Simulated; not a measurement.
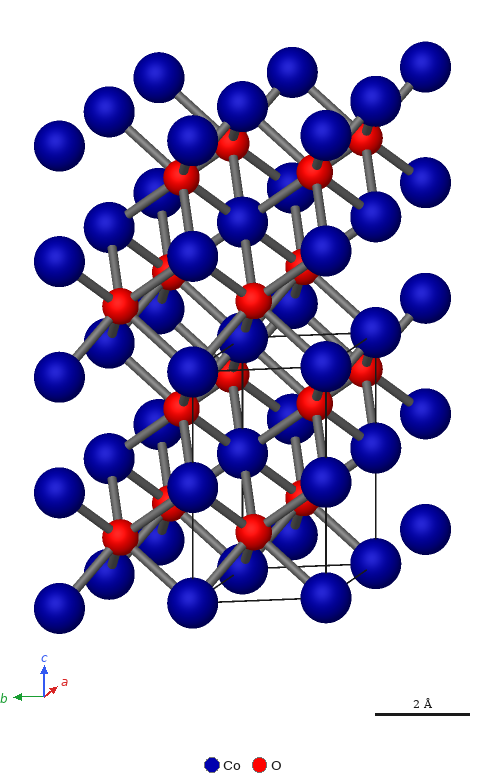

Figure 1. The structure (ball-and-stick view of the cell of the calculation, repeated 2 × 2 × 2, seen at an oblique angle). An atom can appear more than once, as a periodic image.

## Single-point calculation of CoO

The run: single-point calculation of CoO (4 atoms in the cell). Method and program: DFT r2SCAN, scalar-relativistic, plane waves, PAW.

The structure was built on a prototype by a generator; it need not be a known phase. The run did not end well. It belongs to a series of runs on one base structure; here: volume fm: 1.0 V/V0.

The input
```yaml
crystal:
  lattice:
    - [2.8917294399, 0.0, 0.0]
    - [-1.4458647199, 2.5043111559, 0.0]
    - [0.0, 0.0, 5.1596397602]
  atoms:
    - { symbol: Co, position: [0.0, 0.0, 0.0], spin: 3.0 }
    - { symbol: Co, position: [0.0, 0.0, 0.5], spin: 3.0 }
    - { symbol: O, position: [0.3333333333, 0.6666666667, 0.25] }
    - { symbol: O, position: [0.6666666667, 0.3333333333, 0.75] }
basis:
  ecutwfc: 500
kpoints:
  mp_grid: { grid: [18, 18, 8] }
hamiltonian:
  xc: r2scan
scf:
  occupations: { method: gaussian, width: 0.1 }
  lower_state_search: "off"
output:
  forces: true
  stress: true
  eigenvalues: true
  populations: true
magnetization:
  spin_polarized: true
```

Hardware: 1 thread of Intel Xeon @ 2.50GHz (Skylake/Cascade Lake), 192 GiB of memory available, shared host.

Run as:
```bash
dft run input.yaml --threads 1 --pin off --max-ram 2560MiB --backend cpu --events-out ev --progress --plain --runs-dir out
```

Log
```
Engine: dft, x86_64-unknown-linux-gnu
Pseudopotentials: kind: paw
Pseudopotential: Co, paw, valence charge 17, recommended cutoff 500 eV (meta_gga), Co.paw
Pseudopotential: O, paw, valence charge 6, recommended cutoff 500 eV (meta_gga), O.paw
Functional definition: r2SCAN
  parameter k0 = 0.174
  parameter k1 = 0.065
  parameter a1 = 4.9479
  exchange = r2scan_x(k0 = k0, k1 = k1, a1 = a1)
  correlation = r2scan_c
Crystal: 4 atoms, lattice volume = 37.365 Å³
Basis set: ecut = 500 eV, 931 PW (Γ), exchange–correlation on 96×96×160 points (64 copies of the dense FFT grid, shifted against one another)
Bands: 32, of which v1, the nominal top of the filled ones, is band 23 counted from 1 (22 counted from 0)
Symmetry: 24 space group operations
Space group: P63/mmc (ITA 194), of the structure as read, at distance tolerance 3.3e-5 Å
Magnetic group: BNS 194.263 (UNI 1493), of the structure as read, at distance tolerance 3.3e-5 Å
k-points: 185 of 2592
Non-local potential: Co, projectors of the file, l = 0: 3, l = 1: 2, l = 2: 3, l = 3: 1
Non-local potential: O, projectors of the file, l = 0: 2, l = 1: 2, l = 2: 1
PAW form: soft (Blöchl's): semilocal exchange-correlation on the pseudo side does not see the compensation charge
PAW frozen core: Co, regenerated for the run's functional (the file was generated under x = pbe(κ = 0.804, μ = 0.2195149727645171), c = pbe(β = 0.06672455060314922))
PAW frozen core: O, regenerated for the run's functional (the file was generated under x = pbe(κ = 0.804, μ = 0.2195149727645171), c = pbe(β = 0.06672455060314922))
PAW one-centre angular grid: Co, 590 points (default); XC on 160 Gauss nodes
PAW one-centre angular grid: O, 302 points (default); XC on 160 Gauss nodes
Initial density: superposition of atomic densities (chi_scale 0.1, normalization cell, long waves kept (reshape's long-wave potential 0.00 eV rms))
Starting moments: Σ|m| = 6 μB on 2 of 4 sites
Initial wavefunctions: pseudopotential atomic-orbital guess
Functional: x = r2scan, c = r2scan; τ floored in thin density (d = 2e-4 eV/Å³)
SCF iter   1: F=-11363.293315 eV  HF=-11401.231134 eV  |F-HF|=3.79e1  |Δ(HF+E_count)|=         —  Δρ=3.24e-1 (↑8.93e-2 ↓3.24e-1)  dr2=4.35e1  dr2_τ=2.35e-1  dr2_m=6.80e0  M=3.123 μB ∫|m|=3.131 μB  β_m=0.30  ethr=3.10e-3  ⟨swp⟩=5.5  Hψ=44628  notcnv=0  defer=12
preconditioner: auto → Kerker (q_TF=auto, 2.824 Å⁻¹)  [metal: Δε(μ)=0.003 eV  Ē_g=13.735 eV  σ=0.100 eV  W_gap=0.02  n_scr=22 (ndim 8)  ℏωp=33.3 eV  f_vac=0.000  D(μ)=6.93/eV (n_scr^D=134)]
spin=Collinear: Kerker preconditioning applied to the charge; magnetization (m = ρ↑ − ρ↓) channel mixes plain (no charge-response kernel on spin).
SCF iter   2: F=-11397.506599 eV  HF=-11397.918070 eV  |F-HF|=4.11e-1  |Δ(HF+E_count)|=    3.31e0  Δρ=6.09e-2 (↑5.59e-2 ↓6.09e-2)  dr2=1.72e0  dr2_τ=3.07e-1  dr2_m=3.20e-1  M=6.000 μB ∫|m|=6.009 μB  β_m=1.20  ethr=3.10e-3  ⟨swp⟩=3.0  Hψ=28871  notcnv=0  defer=1173
Mixer restart at iter 2: flushing history
spin-set hold released at iteration 2 (the charge has settled, or the pull on large starting moments outlasts its swing): the magnetisation degrees of freedom join the quasi-Newton model from the next iteration; the mixer history was flushed
SCF iter   3: F=-11398.665757 eV  HF=-11398.288438 eV  |F-HF|=3.77e-1  |Δ(HF+E_count)|=   3.70e-1  Δρ=3.15e-2 (↑3.15e-2 ↓2.48e-2)  dr2=4.81e-1  dr2_τ=2.37e-2  dr2_m=2.28e-2  M=6.000 μB ∫|m|=6.070 μB  β_m=1.20  ethr=3.10e-3  ⟨swp⟩=2.3  Hψ=22848  notcnv=0  defer=1273  κ⁻¹=1.0e0(r=1)
SCF iter   4: F=-11398.855227 eV  HF=-11398.590791 eV  |F-HF|=2.64e-1  |Δ(HF+E_count)|=   3.02e-1  Δρ=1.92e-2 (↑1.73e-2 ↓1.92e-2)  dr2=2.07e-1  dr2_τ=6.48e-3  dr2_m=1.63e-3  M=6.000 μB ∫|m|=6.092 μB  β_m=1.20  ethr=1.04e-3  ⟨swp⟩=2.7  Hψ=20287  notcnv=0  defer=1289  κ⁻¹=7.7e-2(r=2)
SCF iter   5: F=-11398.949978 eV  HF=-11398.834117 eV  |F-HF|=1.16e-1  |Δ(HF+E_count)|=   2.43e-1  Δρ=1.22e-2 (↑1.14e-2 ↓1.22e-2)  dr2=7.34e-2  dr2_τ=2.10e-3  dr2_m=6.96e-4  M=6.000 μB ∫|m|=6.098 μB  β_m=1.20  ethr=4.50e-4  ⟨swp⟩=2.0  Hψ=19463  notcnv=0  defer=1291  κ⁻¹=2.0e-2(r=3)
SCF iter   6: F=-11398.993657 eV  HF=-11398.976458 eV  |F-HF|=1.72e-2  |Δ(HF+E_count)|=   1.42e-1  Δρ=6.21e-3 (↑6.21e-3 ↓6.05e-3)  dr2=1.84e-2  dr2_τ=5.10e-4  dr2_m=1.76e-4  M=6.000 μB ∫|m|=6.094 μB  β_m=1.20  ethr=1.60e-4  ⟨swp⟩=2.0  Hψ=23079  notcnv=0  defer=1290  κ⁻¹=1.7e-3(r=4)
SCF iter   7: F=-11399.000896 eV  HF=-11398.994611 eV  |F-HF|=6.29e-3  |Δ(HF+E_count)|=   1.82e-2  Δρ=3.97e-3 (↑3.28e-3 ↓3.97e-3)  dr2=6.01e-3  dr2_τ=1.51e-4  dr2_m=1.77e-4  M=6.000 μB ∫|m|=6.086 μB  β_m=1.20  ethr=4.00e-5  ⟨swp⟩=2.1  Hψ=19155  notcnv=0  defer=1285  κ⁻¹=9.2e-4(r=5)
SCF iter   8: F=-11399.007093 eV  HF=-11399.003896 eV  |F-HF|=3.20e-3  |Δ(HF+E_count)|=   9.29e-3  Δρ=2.32e-3 (↑1.48e-3 ↓2.32e-3)  dr2=1.06e-3  dr2_τ=4.82e-5  dr2_m=9.35e-5  M=6.000 μB ∫|m|=6.080 μB  β_m=1.20  ethr=1.31e-5  ⟨swp⟩=2.4  Hψ=20371  notcnv=0  defer=1279  κ⁻¹=2.4e-4(r=6)
SCF iter   9: F=-11399.009586 eV  HF=-11399.007687 eV  |F-HF|=1.90e-3  |Δ(HF+E_count)|=   3.79e-3  Δρ=1.68e-3 (↑1.30e-3 ↓1.68e-3)  dr2=6.43e-4  dr2_τ=2.56e-5  dr2_m=2.06e-5  M=6.000 μB ∫|m|=6.078 μB  β_m=1.20  ethr=2.31e-6  ⟨swp⟩=2.0  Hψ=19540  notcnv=0  defer=1277  κ⁻¹=4.3e-5(r=7)
SCF iter  10: F=-11399.010630 eV  HF=-11399.010035 eV  |F-HF|=5.95e-4  |Δ(HF+E_count)|=   2.35e-3  Δρ=1.01e-3 (↑7.88e-4 ↓1.01e-3)  dr2=2.88e-4  dr2_τ=7.50e-6  dr2_m=1.26e-5  M=6.000 μB ∫|m|=6.076 μB  β_m=1.20  ethr=1.40e-6  ⟨swp⟩=2.0  Hψ=20545  notcnv=0  defer=1277  κ⁻¹=3.2e-5(r=8)
SCF iter  11: F=-11399.011132 eV  HF=-11399.011033 eV  |F-HF|=9.94e-5  |Δ(HF+E_count)|=   9.98e-4  Δρ=4.37e-4 (↑3.53e-4 ↓4.37e-4)  dr2=7.44e-5  dr2_τ=1.24e-6  dr2_m=1.55e-6  M=6.000 μB ∫|m|=6.075 μB  β_m=1.20  ethr=6.27e-7  ⟨swp⟩=2.0  Hψ=20724  notcnv=0  defer=1278  κ⁻¹=4.8e-5(r=8)
SCF iter  12: F=-11399.011260 eV  HF=-11399.011195 eV  |F-HF|=6.46e-5  |Δ(HF+E_count)|=   1.62e-4  Δρ=2.77e-4 (↑2.30e-4 ↓2.77e-4)  dr2=2.32e-5  dr2_τ=9.09e-7  dr2_m=7.00e-7  M=6.000 μB ∫|m|=6.075 μB  β_m=1.20  ethr=1.62e-7  ⟨swp⟩=2.0  Hψ=16474  notcnv=0  defer=1274  κ⁻¹=3.9e-5(r=8)
SCF iter  13: F=-11399.011286 eV  HF=-11399.011271 eV  |F-HF|=1.55e-5  |Δ(HF+E_count)|=   7.53e-5  Δρ=1.76e-4 (↑1.46e-4 ↓1.76e-4)  dr2=1.42e-5  dr2_τ=3.20e-7  dr2_m=2.23e-7  M=6.000 μB ∫|m|=6.075 μB  β_m=1.20  ethr=5.05e-8  ⟨swp⟩=2.0  Hψ=19154  notcnv=0  defer=1274  κ⁻¹=2.6e-5(r=8)
SCF iter  14: F=-11399.011299 eV  HF=-11399.011296 eV  |F-HF|=2.38e-6  |Δ(HF+E_count)|=   2.59e-5  Δρ=6.11e-5 (↑5.65e-5 ↓6.11e-5)  dr2=2.45e-6  dr2_τ=3.67e-8  dr2_m=6.64e-8  M=6.000 μB ∫|m|=6.074 μB  β_m=1.20  ethr=3.08e-8  ⟨swp⟩=2.0  Hψ=19134  notcnv=0  defer=1274  κ⁻¹=6.0e-5(r=8)
SCF iter  15: F=-11399.011300 eV  HF=-11399.011298 eV  |F-HF|=2.32e-6  |Δ(HF+E_count)|=   1.43e-6  Δρ=3.68e-5 (↑3.41e-5 ↓3.68e-5)  dr2=7.08e-7  dr2_τ=2.43e-8  dr2_m=3.46e-9  M=6.000 μB ∫|m|=6.074 μB  β_m=1.20  ethr=5.34e-9  ⟨swp⟩=2.0  Hψ=16697  notcnv=0  defer=1274  κ⁻¹=2.8e-5(r=8)
SCF iter  16: F=-11399.011301 eV  HF=-11399.011300 eV  |F-HF|=3.02e-7  |Δ(HF+E_count)|=   2.39e-6  Δρ=1.81e-5 (↑1.69e-5 ↓1.81e-5)  dr2=1.91e-7  dr2_τ=4.92e-9  dr2_m=5.47e-9  M=6.000 μB ∫|m|=6.074 μB  β_m=1.20  ethr=1.54e-9  ⟨swp⟩=2.0  Hψ=17664  notcnv=0  defer=1272  κ⁻¹=1.3e-4(r=8)
```

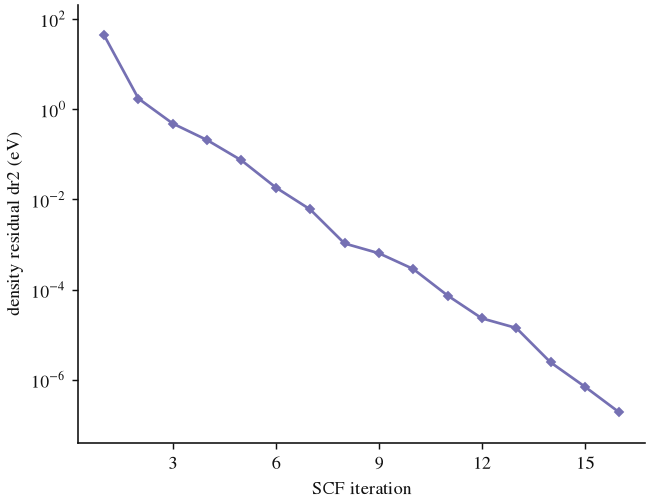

Figure 2. Convergence of the self-consistent field: density residual dr2 against the SCF iteration. The run ended after 16 iterations.

```
Error: SIGTERM received: cancelled by the caller after 16 completed SCF iterations
```

Outcome

- outcome: stopped at the time limit
- space group (tolerance 0.01 Å): P6₃/mmc (194)
- wall time: 74 s
- peak memory: 0.72 GiB

The run was cut off by its time limit, so the output is incomplete. The electronic state found may not be the lowest one.
